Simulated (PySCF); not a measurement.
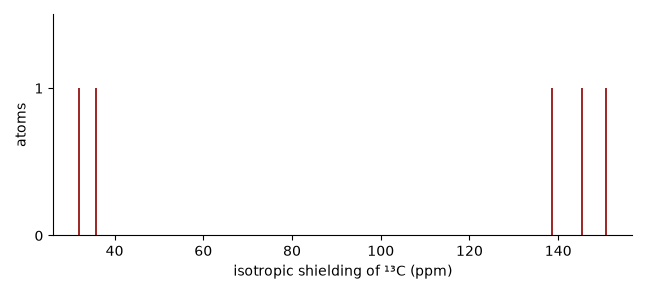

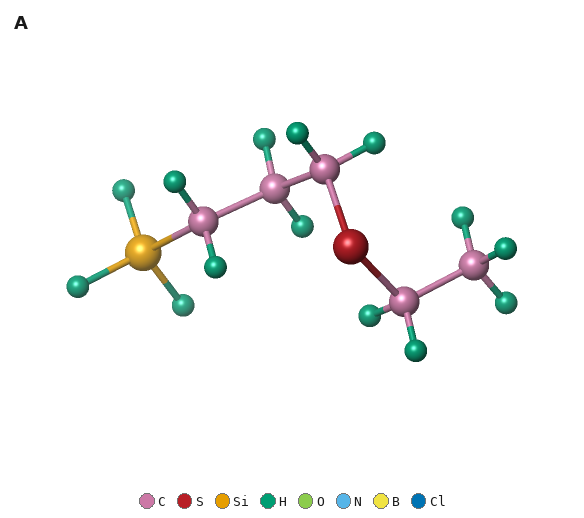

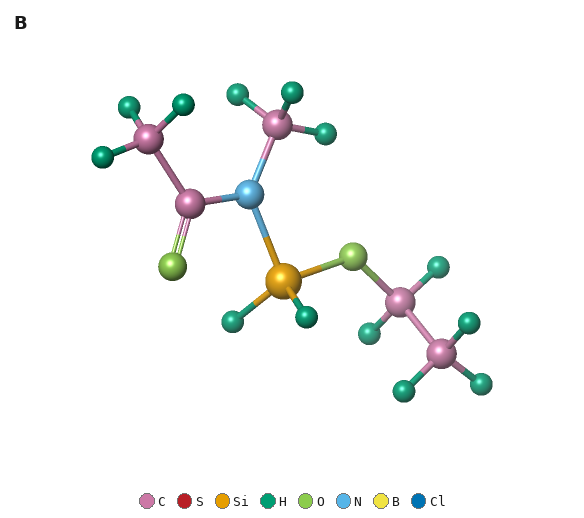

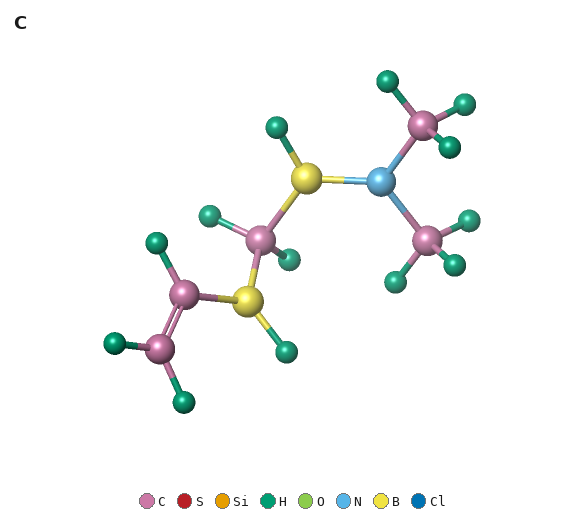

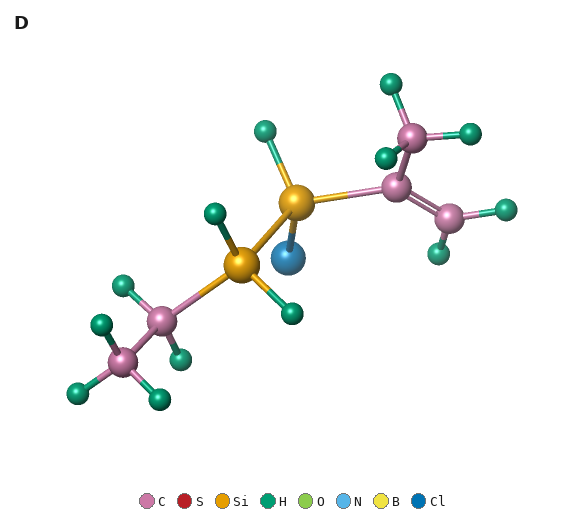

The sticks are computed shieldings of one of the molecules, for one fixed geometry (GFN2-xTB) with near-equal lines merged to their mean. Low shielding means a high chemical shift. Method: GIAO PBE0/pcSseg-1 NMR shielding, non-relativistic, gas phase (PySCF 2.14.0).

Which molecule gives this pattern?

C, `C=CBCBN(C)C`. Its 5 C atoms give lines at 32.1, 35.7, 138.5, 145.3, 150.8 ppm.

The geometry is semi-empirical. Around B, Si such bond lengths and angles can be off by a tenth of an ångström or more and by several degrees, and values that hang on the shape move with them.

Run times: 4 timed runs behind this (PBE0/pcSseg-1 NMR shielding; inputs of 21 to 22 atoms) took 17 s to 2.9 min of wall time each, on one thread of AMD EPYC 9R45 or Intel Xeon at 2.5 GHz. The hosts were shared, so the times are rough.
